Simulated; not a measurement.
**H-SiSi-Cl chair bilayer (AB) in a perpendicular field**

What dipole does a perpendicular field induce in the H-SiSi-Cl chair bilayer (AB), and does the gap follow? A positive field points along +c.

Method: plane-wave DFT, PBE-D3(BJ), built-in PAW.

### Step 1. Starting point

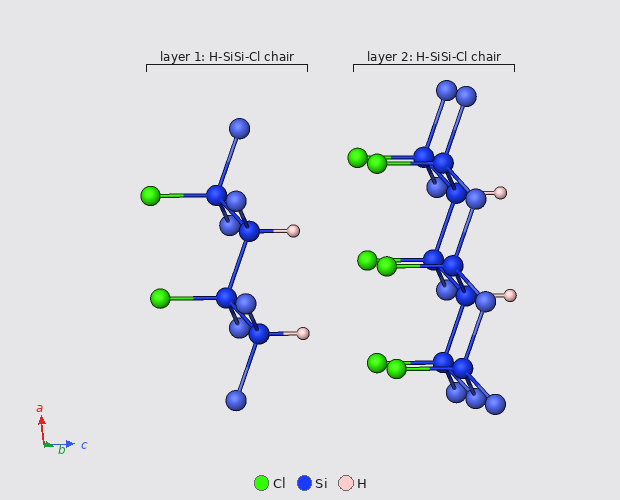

The starting structure, seen from the side, with the c axis across the page (chlorine green, silicon blue, hydrogen pink). 2×1×1 cells are drawn. Some periodic images of atoms are drawn too.

The cell holds 8 atoms: 2 Cl, 4 Si and 2 H. Cell: a = 3.663 Å, b = 3.663 Å, c = 29.280 Å, α = 90.0°, β = 90.0°, γ = 120.0°. Regions: layer 1: H-SiSi-Cl chair, 4 atoms (1 Cl, 2 Si and 1 H); layer 2: H-SiSi-Cl chair, 4 atoms (1 Cl, 2 Si and 1 H). Vacuum lies along c.

As a file:

```cif
data_structure
_symmetry_space_group_name_H-M 'P 1'
_symmetry_Int_Tables_number 1
_cell_length_a 3.6630
_cell_length_b 3.6630
_cell_length_c 29.2800
_cell_angle_alpha 90.000
_cell_angle_beta 90.000
_cell_angle_gamma 120.000
_cell_volume 340.23
loop_
_atom_site_label
_atom_site_type_symbol
_atom_site_fract_x
_atom_site_fract_y
_atom_site_fract_z
_atom_site_occupancy
Cl1 Cl 0.66667 0.33333 0.30738 1
Si2 Si 0.66667 0.33333 0.38012 1
Si3 Si 0.33333 0.66667 0.40540 1
H4 H 0.33333 0.66667 0.45389 1
Cl5 Cl 0.00000 0.00000 0.54611 1
Si6 Si 0.00000 0.00000 0.61885 1
Si7 Si 0.66667 0.33333 0.64413 1
H8 H 0.66667 0.33333 0.69262 1
```

### Step 2. Relaxing the slab

The starting cell is a guess, so the in-plane lattice and the atoms are relaxed first, with the slab cut off from its images along the normal. The program lengthens the vector along the normal by itself, so c and the volume that it reports differ from the typed ones.

Contents of input.yaml:

```yaml
crystal:
  lattice:
    - [3.663, 0.0, 0.0]
    - [-1.8315, 3.1722510541, 0.0]
    - [0.0, 0.0, 29.28]
  atoms:
    - { symbol: Cl, position: [0.6666666667, 0.3333333333, 0.3073770492] }
    - { symbol: Si, position: [0.6666666667, 0.3333333333, 0.3801229508] }
    - { symbol: Si, position: [0.3333333333, 0.6666666667, 0.4053961749] }
    - { symbol: H, position: [0.3333333333, 0.6666666667, 0.4538934426] }
    - { symbol: Cl, position: [0.0, 0.0, 0.5461065574] }
    - { symbol: Si, position: [0.0, 0.0, 0.618852459] }
    - { symbol: Si, position: [0.6666666667, 0.3333333333, 0.6441256831] }
    - { symbol: H, position: [0.6666666667, 0.3333333333, 0.6926229508] }
  periodic: [true, true, false]
kpoints:
  mp_grid: { grid: [12, 12, 1] }
hamiltonian:
  xc: pbe
  dispersion: d3bj
scf:
  occupations: { method: fermi_dirac, width: 0.05 }
  convergence: { dr2_threshold: 1.0e-09 }
relax:
  f_tol: 0.004
  max_steps: 90
  cell: {}
output:
  write_potential: true
  write_density: true
  volumetric_format: npy
```

Run with:

```sh
$ dft run input.yaml --threads 2 --pin off --max-ram 3072MiB --backend cpu --events-out ev --progress --plain --runs-dir out
```

Numbers of over 12 decimals in the logs are rounded to 6 here.

The log of the run:

```text
Warning: crystal.periodic: the lattice vector that does not repeat stood 0.000° off the slab's normal, 29.280 Å along it as the deck builds it. The run solves the slab on a vector along the normal, 46.360 Å long, with every atom where it was (on the deck's vector they left 18.00 Å outside them, and the widest stretch free of ions among them is 2.70 Å). A fractional position that the run reports is one of the run's ce [...]
Warning: relax.cell: scf.convergence.dr2_threshold = 1e-9 eV is looser than the 1.76663463189e-10 eV advised for a relaxation that steers and ends on the stress (1e-10 eV for each atom of the cell: 8, times the square of relax.cell.stress_2d_tol = 0.05 N/m over 21.3 Å (the atoms' height at the walk's start and 5 Å past either face), 2.350e-2 GPa, over a crystal's default 0.05). What an SCF threshold leaves in a stress goes as its square root, and in the free energy as the threshold itself, and one threshold admits the most on a small cell: [figures from the program's tests cut] Set scf.convergence.dr2_threshold to 1.76663463189e-10 eV or tighter. [rest of the remark cut]
crystal.periodic: the lattice vector that does not repeat stood 0.000° off the slab's normal, 29.280 Å along it as the deck builds it. The run solves the slab on a vector along the normal, 46.360 Å long, with every atom where it was (on the deck's vector they left 18.00 Å outside them, and the widest stretch free of ions among them is 2.70 Å). A fractional position that the run reports is one of the run's cell, which [...]
Engine: dft, aarch64-unknown-linux-gnu
Pseudopotentials: kind: paw
Pseudopotential: Cl, paw, valence charge 7, recommended cutoff 420 eV (normal), Cl.paw
Pseudopotential: Si, paw, valence charge 4, recommended cutoff 420 eV (normal), Si.paw
Pseudopotential: H, paw, valence charge 1, recommended cutoff 420 eV (normal), H.paw
Functional definition: PBE
  parameter kappa = 0.804
  parameter beta = 0.066725
  exchange = pbe_x(kappa = kappa, mu = beta*pi^2/3)
  correlation = pbe_c(beta = beta)
Crystal: 8 atoms, lattice volume = 538.701 Å³
Basis set: ecut = 420 eV, 10451 PW (Γ), exchange–correlation on 50×50×640 points (8 copies of the dense FFT grid, shifted against one another)
Bands: 24, of which v1, the nominal top of the filled ones, is band 16 counted from 1 (15 counted from 0)
Symmetry: 6 space group operations
Space group: P3m1 (ITA 156), of the structure as read, at distance tolerance 8.1e-5 Å
k-points: 19 of 144 (time reversal used)
Non-local potential: Cl, projectors of the file, l = 0: 2, l = 1: 2, l = 2: 2
Non-local potential: Si, projectors of the file, l = 0: 2, l = 1: 2, l = 2: 2
Non-local potential: H, projectors of the file, l = 0: 2, l = 1: 1
PAW form: soft (Blöchl's): semilocal exchange-correlation on the pseudo side does not see the compensation charge
PAW one-centre angular grid: Cl, 110 points (default); XC on 64 Gauss nodes
PAW one-centre angular grid: Si, 110 points (default); XC on 64 Gauss nodes
PAW one-centre angular grid: H, 110 points (default); XC on 64 Gauss nodes
Initial density: superposition of atomic densities (neutral atoms: chi_scale 0, normalization atom), corrected by the library's trained network
Initial wavefunctions: pseudopotential atomic-orbital guess
Functional: x = pbe(κ = 0.804, μ = 0.219515), c = pbe(β = 0.066725)
SCF iter   1: F=—  HF=-4737.016060 eV  |F-HF|=—  |Δ(HF+E_count)|=         —  Δρ=1.71e-3  dr2=5.42e-2  ethr=1.77e-3  ⟨swp⟩=13.8  Hψ=4124  notcnv=0  defer=13
preconditioner: auto → Resta (q_TF=auto, 1.704 Å⁻¹)  ε∞=1.9  [insulator: Δε(μ)=0.699 eV  Ē_g=9.635 eV  σ=0.050 eV  W_gap=1.00  n_scr=24 (ndim 8)  ℏωp=9.0 eV  f_vac=0.693  D(μ)=0.00/eV (n_scr^D=0)  ε∞_Penn≈1.9  vacuum switching on, ρ_ref=6.7e-3 e/Å³]
SCF iter   2: F=—  HF=-4737.006537 eV  |F-HF|=—  |Δ(HF+E_count)|=   9.52e-3  Δρ=8.00e-4  dr2=1.97e-2  ethr=1.69e-4  ⟨swp⟩=4.9  Hψ=1154  notcnv=0  defer=42
SCF iter   3: F=—  HF=-4737.003737 eV  |F-HF|=—  |Δ(HF+E_count)|=   2.80e-3  Δρ=5.31e-4  dr2=4.10e-3  ethr=6.15e-5  ⟨swp⟩=3.2  Hψ=726  notcnv=0  defer=42
SCF iter   4: F=—  HF=-4737.003219 eV  |F-HF|=—  |Δ(HF+E_count)|=   5.17e-4  Δρ=2.18e-4  dr2=6.17e-4  ethr=1.28e-5  ⟨swp⟩=2.4  Hψ=893  notcnv=0  defer=39
SCF iter   5: F=—  HF=-4737.003205 eV  |F-HF|=—  |Δ(HF+E_count)|=   1.46e-5  Δρ=6.73e-5  dr2=5.91e-5  ethr=1.93e-6  ⟨swp⟩=2.9  Hψ=858  notcnv=0  defer=39
SCF iter   6: F=—  HF=-4737.003261 eV  |F-HF|=—  |Δ(HF+E_count)|=   5.63e-5  Δρ=2.24e-5  dr2=2.00e-5  ethr=1.85e-7  ⟨swp⟩=2.7  Hψ=774  notcnv=0  defer=39
SCF iter   7: F=—  HF=-4737.003259 eV  |F-HF|=—  |Δ(HF+E_count)|=   1.98e-6  Δρ=8.24e-6  dr2=7.65e-7  ethr=6.25e-8  ⟨swp⟩=2.3  Hψ=657  notcnv=0  defer=39
SCF iter   8: F=—  HF=-4737.003316 eV  |F-HF|=—  |Δ(HF+E_count)|=   5.67e-5  Δρ=3.01e-6  dr2=1.77e-7  ethr=2.39e-9  ⟨swp⟩=3.2  Hψ=897  notcnv=0  defer=40
SCF iter   9: F=—  HF=-4737.003316 eV  |F-HF|=—  |Δ(HF+E_count)|=   2.68e-8  Δρ=1.44e-6  dr2=3.93e-8  ethr=5.53e-10  ⟨swp⟩=2.7  Hψ=641  notcnv=0  defer=40
SCF iter  10: F=—  HF=-4737.003316 eV  |F-HF|=—  |Δ(HF+E_count)|=   1.02e-8  Δρ=5.01e-7  dr2=2.31e-9  ethr=1.23e-10  ⟨swp⟩=2.6  Hψ=724  notcnv=0  defer=40
SCF iter  11: F=-4737.003316 eV  HF=-4737.003316 eV  |F-HF|=2.19e-10  |Δ(HF+E_count)|=   3.01e-9  Δρ=1.51e-7  dr2=1.43e-10  ethr=3.13e-12  ⟨swp⟩=11.4  Hψ=3446  notcnv=0
SCF 1 converged in 11 iterations: F = -4737.003316 eV  dr2 = 1.43e-10
  greatest PAW one-centre occupation: 0.910 electrons in one spin orbital (limit 2), on the Cl atom at site 4 (counted from 0), in its partial waves of l = 0
relax step   1: F+E_penalty+E_count = -4737.00331592 eV  Δ(F+E_penalty+E_count) = +0.000e0 eV  max|allowed force component| = 1.818e0 eV/Å  Δτ_max = 0.0000 Å  P = +12.553 N/m  Ω = 538.701 Å³  fix = [c, alpha, beta]  reactions: c +0.000 N/m  (11 SCF iters, accepted)
Crystal: 8 atoms, lattice volume = 580.407 Å³
Basis set: ecut = 420 eV, 11363 PW (Γ), exchange–correlation on 50×50×640 points (8 copies of the dense FFT grid, shifted against one another)
Initial density: handed on by an earlier stage of this run
Initial wavefunctions: those handed on with the density
iter 1 solved again at ethr=1.74e-3 eV; its pass at ethr=3.10e-3 eV (dr2=5.55e-1 eV) is discarded
SCF iter   1: F=—  HF=-4737.689338 eV  |F-HF|=—  |Δ(HF+E_count)|=         —  Δρ=1.09e-2  dr2=5.70e-1  ethr=1.74e-3  ⟨swp⟩=1.6  Hψ=3956  notcnv=0
preconditioner: auto → LDOS  [insulator: Δε(μ)=0.323 eV  Ē_g=9.012 eV  σ=0.050 eV  W_gap=0.92  n_scr=24 (ndim 8)  ℏωp=8.4 eV  f_vac=0.709  D(μ)=0.08/eV (n_scr^D=2)  ε∞_Penn≈1.9  β→1.0]
[...]
relax step   6: F+E_penalty+E_count = -4737.68368123 eV  Δ(F+E_penalty+E_count) = -2.925e-7 eV  max|allowed force component| = 2.169e-3 eV/Å  Δτ_max = 0.0023 Å  P = +0.002 N/m  Ω = 602.830 Å³  energy of the carried Pulay correction = -4.494e-3 eV  fix = [c, alpha, beta]  reactions: c +0.000 N/m  (6 SCF iters, accepted)
[...]
relax step   7: F+E_penalty+E_count = -4737.69147025 eV  Δ(F+E_penalty+E_count) = -7.789e-3 eV  max|allowed force component| = 2.732e-3 eV/Å  Δτ_max = 0.0000 Å  P = +0.088 N/m  Ω = 602.830 Å³  fix = [c, alpha, beta]  reactions: c +0.000 N/m  stress off target by 8.76e-2 N/m on what of the cell is left free  SCF on the basis re-selected at this cell (its energy is not comparable with the rows above)  (9 SCF iters)
[...]
relax step   8: F+E_penalty+E_count = -4737.69147309 eV  Δ(F+E_penalty+E_count) = -2.842e-6 eV  max|allowed force component| = 1.889e-3 eV/Å  Δτ_max = 0.0017 Å  P = +0.008 N/m  Ω = 603.516 Å³  energy of the carried Pulay correction = -4.268e-5 eV  fix = [c, alpha, beta]  reactions: c +0.000 N/m  (7 SCF iters, accepted)
iter 1 solved again at ethr=9.91e-7 eV; its pass at ethr=3.10e-3 eV (dr2=3.17e-4 eV) is discarded
SCF iter   1: F=—  HF=-4737.691343 eV  |F-HF|=—  |Δ(HF+E_count)|=         —  Δρ=6.04e-6  dr2=3.68e-8  ethr=9.91e-7  ⟨swp⟩=5.1  Hψ=5804  notcnv=0
eigensolver tolerance schedule: the retry pair's looser diagonalisation over-reported the residual by 8610.34 of it (diagonalisation noise at an unbounded share of the residual, at the tolerance the schedule requests for it); recorded, not acted on — ethr = c·dr2/N_el stays at c = 1.0e-1
preconditioner: auto → Resta (q_TF=auto, 1.672 Å⁻¹)  ε∞=1.9  [insulator: Δε(μ)=0.674 eV  Ē_g=8.301 eV  σ=0.050 eV  W_gap=1.00  n_scr=24 (ndim 8)  ℏωp=8.0 eV  f_vac=0.706  D(μ)=0.00/eV (n_scr^D=0)  ε∞_Penn≈1.9  vacuum switching on, ρ_ref=5.0e-3 e/Å³]
SCF iter   2: F=—  HF=-4737.691473 eV  |F-HF|=—  |Δ(HF+E_count)|=   1.31e-4  Δρ=3.22e-6  dr2=3.37e-8  ethr=1.15e-10  ⟨swp⟩=5.4  Hψ=1604  notcnv=0
SCF iter   3: F=—  HF=-4737.691480 eV  |F-HF|=—  |Δ(HF+E_count)|=   7.05e-6  Δρ=2.59e-6  dr2=7.23e-9  ethr=1.05e-10  ⟨swp⟩=1.6  Hψ=524  notcnv=0
SCF iter   4: F=—  HF=-4737.691506 eV  |F-HF|=—  |Δ(HF+E_count)|=   2.56e-5  Δρ=9.56e-7  dr2=1.32e-9  ethr=2.26e-11  ⟨swp⟩=2.5  Hψ=801  notcnv=0
iter 5 met the thresholds in force, and the SCF goes on: an eigenvalue changes by 17.77 meV, over its tolerance of 1.08 meV (output.eigenvalues, Limitations)
SCF iter   5: F=-4737.691515 eV  HF=-4737.691514 eV  |F-HF|=9.99e-7  |Δ(HF+E_count)|=   7.61e-6  Δρ=2.04e-7  dr2=2.31e-10  ethr=3.13e-12  ⟨swp⟩=18.7  Hψ=4363  notcnv=0
iter 6 met the thresholds in force, and the SCF goes on: an eigenvalue changes by 3.17 meV, over its tolerance of 1.01 meV (output.eigenvalues, Limitations)
SCF iter   6: F=-4737.691515 eV  HF=-4737.691514 eV  |F-HF|=1.01e-7  |Δ(HF+E_count)|=   8.98e-7  Δρ=4.33e-8  dr2=1.01e-11  ethr=1.00e-12  ⟨swp⟩=10.1  Hψ=2950  notcnv=0
Mixer restart at iter 6: flushing history
SCF iter   7: F=-4737.691515 eV  HF=-4737.691515 eV  |F-HF|=1.37e-10  |Δ(HF+E_count)|=   1.01e-7  Δρ=5.07e-8  dr2=1.28e-10  ethr=1.00e-12  ⟨swp⟩=8.6  Hψ=2836  notcnv=0
SCF 9 converged in 7 iterations: F = -4737.691515 eV  dr2 = 1.28e-10
relax step   9: F+E_penalty+E_count = -4737.69151456 eV  Δ(F+E_penalty+E_count) = -4.147e-5 eV  max|allowed force component| = 1.901e-3 eV/Å  Δτ_max = 0.0000 Å  P = +0.008 N/m  Ω = 603.516 Å³  fix = [c, alpha, beta]  reactions: c +0.000 N/m  stress off target by 8.07e-3 N/m on what of the cell is left free  SCF on the basis re-selected at this cell (its energy is not comparable with the rows above)  (7 SCF iters)
basis re-selected at this cell: Δ(F+E_penalty+E_count) = -4.147e-5 eV, ΔP = +0.000 N/m vs the last step (what re-selecting the basis moved, of the pressure what is left beyond the Pulay correction that the steps carried, after the strain that the cell walked since its last selection, with what the two solves' SCF thresholds leave and, on support functions, any second-order correction that the steps lacked; it is no m [...]
WARN: The output density's exchange-correlation potential varies sharply where the density is thin. Do not read a vacuum level from v_tot or v_xc, or from such a field of the output density. On a cell that repeats whose density bears no net charge and no dipole along the vacuum's axis use v_es (v_loc + v_h of the components); under efield.dipole_correction with no amplitude use v_es + v_field, which holds any externa [...]
SCF converged after 7 iterations
an eigenvalue changed by more than its tolerance at an iteration that met the thresholds in force, so the SCF went on 2 times, its first undamped step at iteration 6: the last check found none over its tolerance
Free energy (F): -4737.691515 eV
Harris-Foulkes:  -4737.691515 eV  (|F-HF|=1.37e-10)
Internal energy: -4737.691464 eV  (E = F + TS)
E sigma→0 (E₀):  -4737.691489 eV
Entropy (-TS):   -0.000051 eV (-0.006 meV/atom)
Fermi energy:    -4.532775 eV
--- Per-component energies (eV) ---
  E_band       = -353.119407
  E_kinetic    = 510.472541
  E_local      = -54118.624846  (includes V_loc(G=0)·N_el)
  E_nonlocal   = 163.569256
  E_hartree    = 26774.352675
  E_xc         = -451.737837
  E_vxc        = -452.367594  (∫ρ·V_xc dr)
  E_paw        = -3370.726265  (= ΣΔE_a)
  E_vpaw       = -4.873219  (= ΣTr[D̂ρ^β])
  E_aug_tail   = -0.002243  (compensation charges beyond the density's cutoff)
  E_ewald      = 25756.204554
  E_disp       = -1.199298  (pairwise vdW)
  E_smearing   = -0.000051  (= −TS)
  E_closure    = 0.000000  (closes the sum)
  Σ components = -4737.691515   (vs F -4737.691515, Δ=0.00e0)
--- Forces (eV/Å), atoms counted from 1 ---
  atom   1  Cl     0.00000000    -0.00000000     0.00000044
  atom   2  Si     0.00000000     0.00000000    -0.00013819
  atom   3  Si     0.00000000    -0.00000000     0.00182616
  atom   4  H     -0.00000000    -0.00000000    -0.00178966
  atom   5  Cl     0.00000000    -0.00000000     0.00042842
  atom   6  Si     0.00000000     0.00000000    -0.00050580
  atom   7  Si     0.00000000    -0.00000000     0.00190137
  atom   8  H     -0.00000000    -0.00000000    -0.00172266
  max |Σ_I F_I| component: 7.75e-8 eV/Å
--- 2D stress c σ (N/m, compression-positive) ---
        0.008066      -0.000000      -0.000000
       -0.000000       0.008066      -0.000000
       -0.000000      -0.000000       0.000000
  P = ½ c Tr σ = 0.0081 N/m
--- Band table (eV; the first three rows and the last of 19) ---
  k-point 0: bands = [... 12 lower, -6.0553, -6.0553, -4.8491, -4.8491, -4.1752, -2.9831, -2.3382, -2.3382, ... 4 higher]
  k-point 1: bands = [... 12 lower, -6.5902, -6.1826, -5.3828, -4.9759, -3.8023, -2.6105, -2.4462, -2.0564, ... 4 higher]
  k-point 2: bands = [... 12 lower, -7.3312, -6.4651, -6.2106, -5.2569, -3.5640, -2.5376, -2.3672, -1.4571, ... 4 higher]
  k-point 18: bands = [... 12 lower, -8.3114, -8.2723, -7.1788, -7.0242, -2.5571, -1.6940, -1.3825, -0.8463, ... 4 higher]
  the weakly bound empty levels are not read free of the cell's end (no_gap_told)
--- Relaxed structure (7 steps of the walk, 7 accepted, 2 SCFs on fresh bases) ---
  F+E_penalty+E_count = -4737.69151456 eV   max|allowed force component| = 1.901e-3 eV/Å   (the final SCF, on the basis selected at the relaxed cell)
  cell:  # Å, volume = 603.5159 Å³
    - [3.877103, 0.0, 0]
    - [-1.938551, 3.357670, 0]
    - [0, 0, 46.360000]
  atoms:
    - { symbol: Cl, position: [0.666667, 0.333333, 0.200531] }
    - { symbol: Si, position: [0.666667, 0.333333, 0.245207] }
    - { symbol: Si, position: [0.333333, 0.666667, 0.260945] }
    - { symbol: H, position: [0.333333, 0.666667, 0.293333] }
    - { symbol: Cl, position: [-1.156482317371724e-17, 2.775557561562892e-17, 0.339739] }
    - { symbol: Si, position: [-1.1564823173717243e-17, 2.775557561562892e-17, 0.384408] }
    - { symbol: Si, position: [0.666667, 0.333333, 0.400169] }
    - { symbol: H, position: [0.666667, 0.333333, 0.432614] }
```

Wall time 5.4 min (2 threads of Arm Neoverse N1, shared host); peak memory 0.76 GiB; 8.2 min of CPU time.

The steps of the relaxation:

```tsv
step	energy less that of the first step (eV)	largest force component (eV/Å)	volume (Å³)
1	0.0000	1.8180	538.70
2	-0.5949	0.5767	580.41
3	-0.6746	0.1683	596.35
4	-0.6797	0.0892	603.46
5	-0.6804	0.0108	602.72
6	-0.6804	0.0022	602.83
7*	-0.6882	0.0027	602.83
8	-0.6882	0.0019	603.52
9*	-0.6882	0.0019	603.52
```

Relaxation steps marked * repeat the geometry before them on a plane-wave basis chosen anew for their cell, so energy and pressure can jump there.

The run keeps the 6 symmetry operations that it works with, so distortions that break them were not tested.

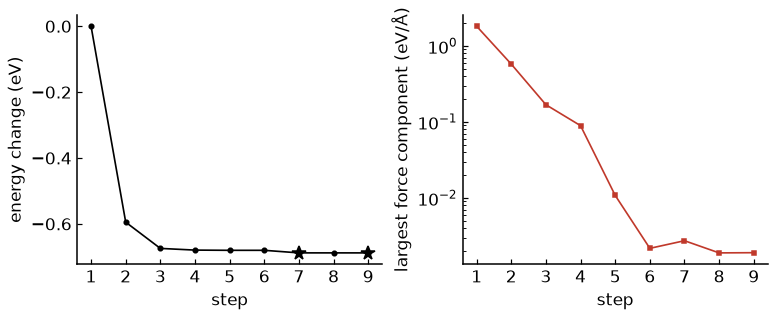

Energy and largest force along the relaxation. Stars mark steps on a basis chosen anew.

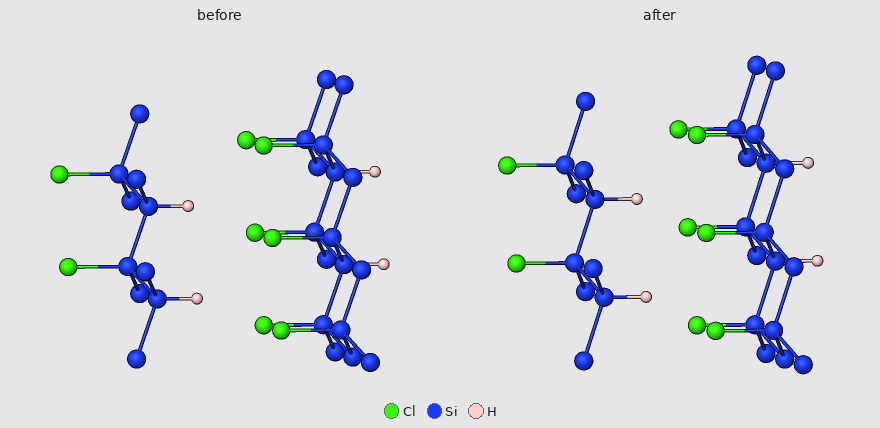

The structure before and after the relaxation, drawn at the same scale.

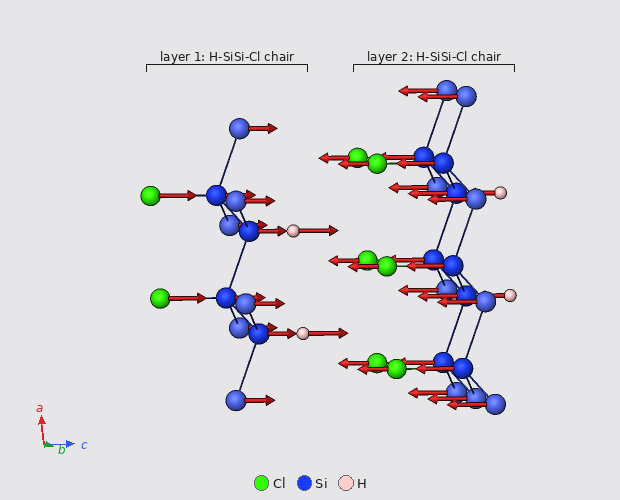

Displacements in the relaxation, exaggerated, measured against the changing cell; the longest in the cell stands for 0.31 Å. 2×1×1 cells are drawn. Some periodic images of atoms are drawn too.

```tsv
cell as run	before	after	change
a (Å)	3.663	3.877	+5.8 %
b (Å)	3.663	3.877	+5.8 %
```

The atoms that moved most (Å, along periodic axes as changes of fractional coordinates times the final cell, across vacuum about the mean position):

```tsv
atom	dx	dy	dz	length
H4	0.000	0.000	0.309	0.309
Si7	0.000	0.000	-0.308	0.308
Si6	0.000	0.000	-0.299	0.299
Cl1	0.000	0.000	0.297	0.297
Cl5	0.000	0.000	-0.240	0.240
Si2	0.000	0.000	0.238	0.238
Si3	0.000	0.000	0.227	0.227
H8	0.000	0.000	-0.224	0.224
```

The lattice constant a goes from 3.663 to 3.877 Å.

[end of part 1 of 4]

[Logs are printed without paths, hosts, clocks, repeated set-up lines and the standing remarks that a program may print on its own settings, such as how far it seeks lower states.]

[Hosts, paths, dates, database ids (printed as entryN), source tags and the programs' standing remarks are cut or masked in the printed files.]

[Maps of the electrostatic potential energy from the program leave out the sawtooth potential of an applied field or a dipole correction, so their vacuum need not be flat; planar profiles and work functions include it.]
